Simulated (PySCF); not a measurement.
**CH4F2O2: core-level calculation**

CH4F2O2, SMILES F.F.O=CO, computed with delta-SCF UKS SCAN, pcX-2 on the ionised atom, pcseg-1 elsewhere, spin-free X2C (PySCF 2.14.0).

Figures and captions count atoms from 1; the log counts them from 0 in places.

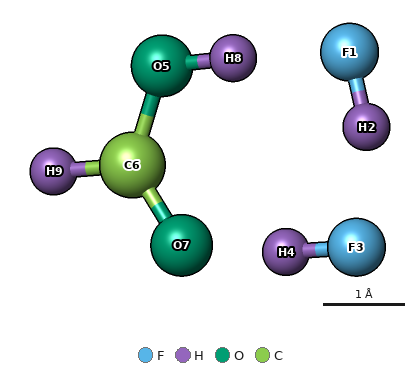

Figure 1. The structure as given in the input (ball-and-stick view, seen at a tilt; atoms are numbered from 1 in the order of the input). Bond lengths as drawn: C–H 1.10 Å, C–O 1.22 to 1.30 Å, F–H 0.96 to 0.99 Å and H–O 0.99 Å.

**The input**
```
{"job": {"kind": "xps", "holes": 3}, "charge": 0, "multiplicity": 1, "parts": [{"atoms": "0-1", "charge": 0, "multiplicity": 1}, {"atoms": "2-3", "charge": 0, "multiplicity": 1}, {"atoms": "4-8", "charge": 0, "multiplicity": 1}]}
F      0.064959     0.421606    -0.503522
H     -0.563292     0.773475     0.134977
F     -1.790129     1.428574     0.700522
H     -2.248374     1.618764    -0.151721
O     -1.159777     0.940087    -2.761998
C     -2.298882     1.528923    -2.564914
O     -2.793869     1.831033    -1.491561
H     -0.671977     0.730587    -1.922018
H     -2.820402     1.750320    -3.511050
```

The first line tells a small driver script what to run in PySCF; the rest is the geometry in Å.

Command:
```bash
OMP_NUM_THREADS=1 python <driver script> task.json out
```

**The program's output**
```
ground state, core basis on atom 0 (F), 121 functions
  cycle   1  E = -390.68210905  |g| = 9.95e-01
  cycle   2  E = -390.35286462  |g| = 1.70e+00
  cycle   3  E = -390.81947621  |g| = 3.36e-01
  cycle   4  E = -390.84043086  |g| = 8.71e-02
  cycle   5  E = -390.84169496  |g| = 2.74e-02
  cycle   6  E = -390.84183504  |g| = 1.13e-02
  cycle   7  E = -390.84185479  |g| = 3.30e-03
  cycle   8  E = -390.84185605  |g| = 5.70e-04
  cycle   9  E = -390.84185763  |g| = 1.84e-04
  E(ground) = -390.84435856 Eh
hole in F 1s of atom 0
  cycle   1  E = -364.48857749  |g| = 2.57e+00
[... 64 cycles left out ...]
  cycle   8  E = -189.81818522  |g| = 3.00e-04
  E(ground) = -189.82340149 Eh
hole in O 1s of atom 2
  cycle   1  E = -169.21185826  |g| = 2.22e+00
  cycle   2  E = -168.53664021  |g| = 2.33e+00
  cycle   3  E = -169.76119803  |g| = 8.25e-01
  cycle   4  E = -169.90051255  |g| = 5.54e-01
  cycle   5  E = -170.01514060  |g| = 9.43e-02
  cycle   6  E = -170.01824541  |g| = 3.44e-02
  cycle   7  E = -170.01875906  |g| = 3.01e-03
  cycle   8  E = -170.01876371  |g| = 9.11e-04
  cycle   9  E = -170.01876516  |g| = 3.04e-04
  E(ion) = -170.02593077 Eh   <S^2> = 0.7652   hole on atom = 1.000   binding energy = 538.717 eV
```

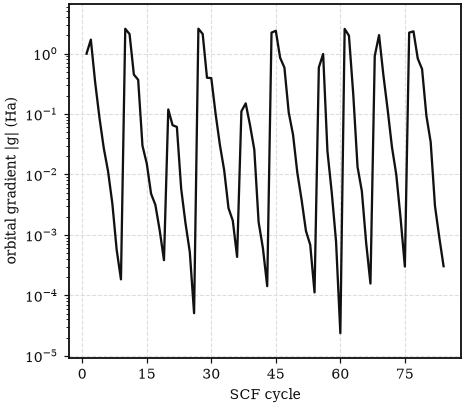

Figure 2. Convergence of the self-consistent field: orbital gradient |g| against the SCF cycle. All cycles printed in the log are drawn one after another.

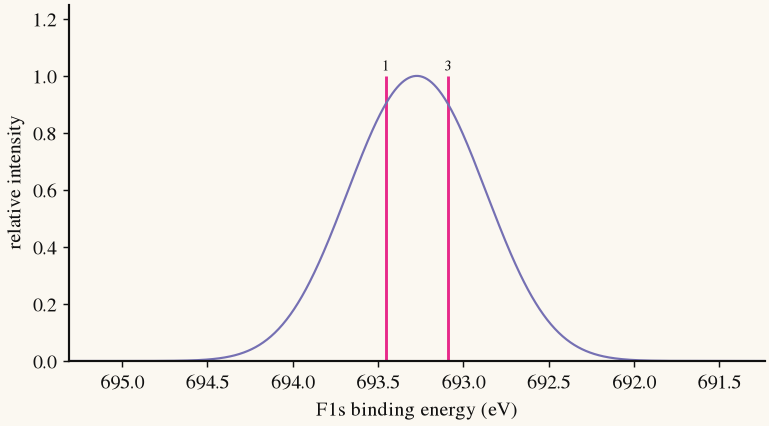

Figure 3. F1s binding energies by ΔSCF of the atoms computed, labelled by atom number, with a Gaussian envelope of 0.8 eV full width. They run from 693.09 eV (atom 3) to 693.45 eV (atom 1).

**Results in brief**

```tsv
quantity	value
outcome	converged
hardware	1 CPU thread, shared host
wall time	17 s
peak memory	0.42 GiB
```

Hardware used: one thread of Arm Neoverse V1. The machine was shared with other jobs.
